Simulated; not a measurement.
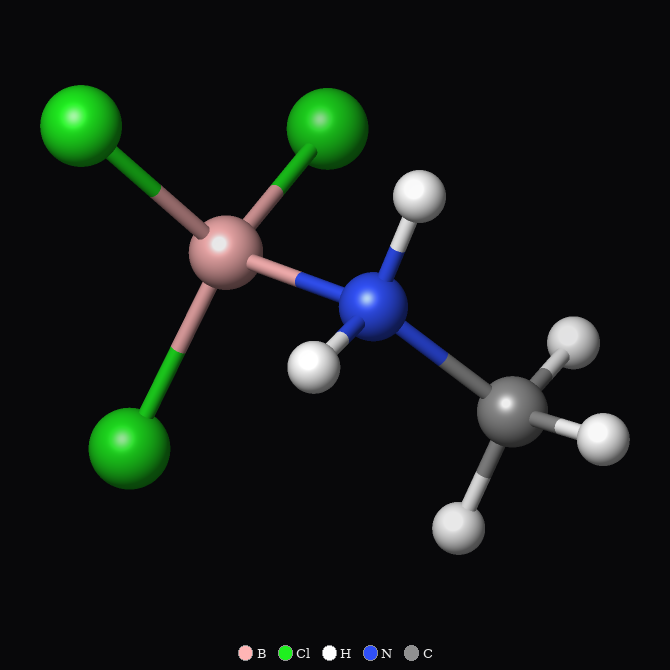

Rendered structure (ball-and-stick style). Every bond is drawn as one stick, whatever its order.

The geometry was computed by an optimisation with PBE0-D4/def2-TZVP.

Question: What is the molecular formula?

Answer: CH₅BCl₃N, 11 atoms: 1 carbon, 5 hydrogen, 1 boron, 3 chlorine and 1 nitrogen.

Question: How many bonds of each kind are drawn?

Answer: 3 B–Cl, 3 C–H, 2 N–H, 1 C–N, 1 B–N. Sticks follow a distance rule.

Question: Which point group does it belong to?

Answer: Cs.

The parts below concern this one geometry. Atoms keep their numbers from picture to picture.

### Geometry

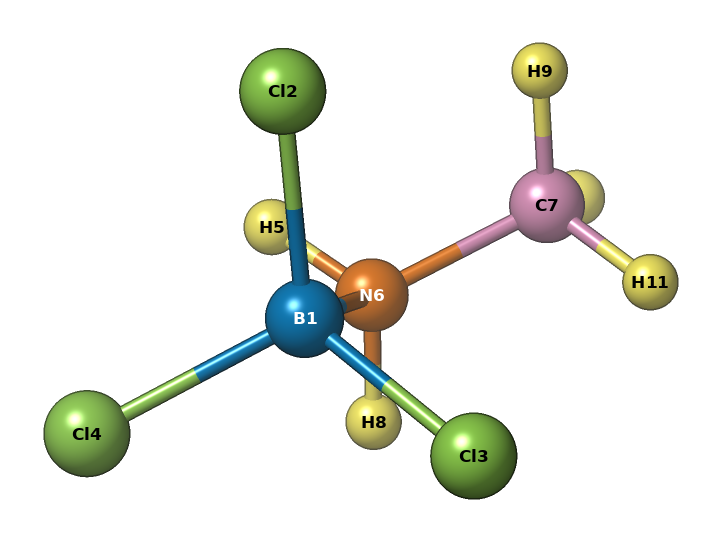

N6 lies behind B1. The molecule seen a little off the B1–N6 bond, B1 in front. Atoms fade into the background with distance from the viewer.

Question: What is the torsion angle Cl2–B1–N6–C7? The sign is positive where the front bond must turn clockwise to cover the back bond.

Answer: 61°, synclinal (gauche). The bonds about B1–N6 are staggered.

### Electronic properties

Level of theory: RHF-CCSD(T), frozen core/def2-TZVPP.

Question: Estimate the T1 diagnostic.

Answer: 0.008.

### Thermal motion

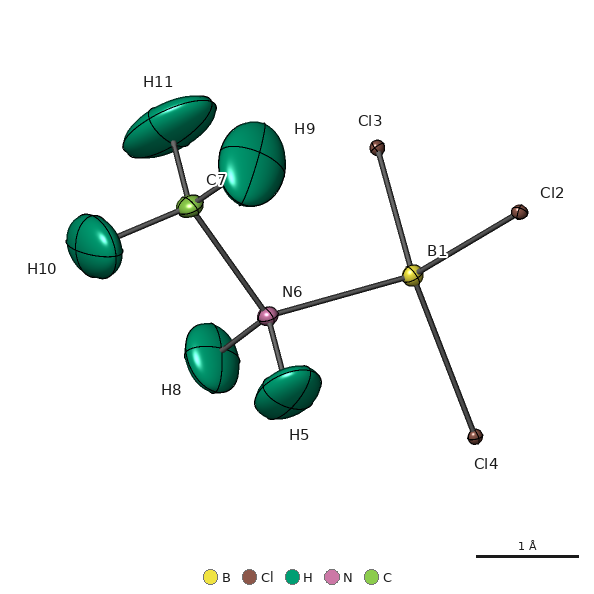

Displacement ellipsoids at the 50 % level, enlarged 1.5 times, from the internal vibrations of the free molecule (harmonic, no overall translation or rotation; no half-axis is drawn under 0.075 Å). Vibrations computed with RKS PBE0-D4/def2-TZVP. Temperature: 0 K (zero-point motion alone).

Give the displacement parameters, one line for each set of equivalent atoms.

```json
{"atom": "B1", "U_eq (Å²)": "0.0021", "rms amplitudes (Å)": "0.045, 0.046, 0.047"}
{"atom": "Cl2, Cl3", "U_eq (Å²)": "0.0010", "rms amplitudes (Å)": "0.030, 0.032, 0.035"}
{"atom": "Cl4", "U_eq (Å²)": "0.00093", "rms amplitudes (Å)": "0.029, 0.030, 0.032"}
{"atom": "H5, H8", "U_eq (Å²)": "0.0173", "rms amplitudes (Å)": "0.080, 0.127, 0.172"}
{"atom": "N6", "U_eq (Å²)": "0.0021", "rms amplitudes (Å)": "0.039, 0.044, 0.052"}
{"atom": "C7", "U_eq (Å²)": "0.0034", "rms amplitudes (Å)": "0.043, 0.058, 0.070"}
{"atom": "H9, H11", "U_eq (Å²)": "0.0272", "rms amplitudes (Å)": "0.087, 0.146, 0.229"}
{"atom": "H10", "U_eq (Å²)": "0.0216", "rms amplitudes (Å)": "0.089, 0.134, 0.198"}
```

### Dipole moment

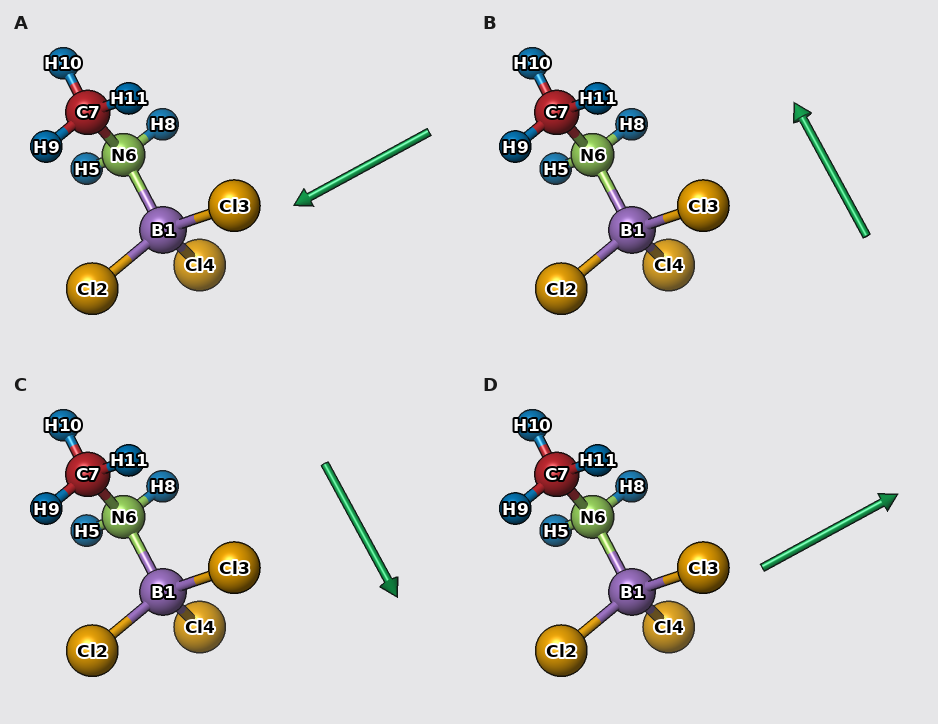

The same molecule four times, each with an arrow. Level of theory: RKS PBE0-D4/def2-TZVP.

Question: Which arrow points along the dipole moment, from the negative to the positive end?

Answer: B. The dipole moment is 6.39 D; it points from the side of Cl2, Cl3, Cl4 to the side of H10 (the outermost atoms at the two ends).

Wall times with 11 atoms in the input: PBE0-D4/def2-TZVP, 35 s; PBE0-D4/def2-TZVP vibrational analysis, 2.1 min; CCSD(T)/def2-TZVPP, 2.9 min. They ran on 8 threads of Arm Neoverse V2. Launch command: `dft run in.yaml --threads 8 --pin off --events-out ev --progress --plain --max-ram 19148MiB`. The times give a sense of scale, and aren't a controlled comparison. The hosts were shared, so the times are rough. The program was a development build.
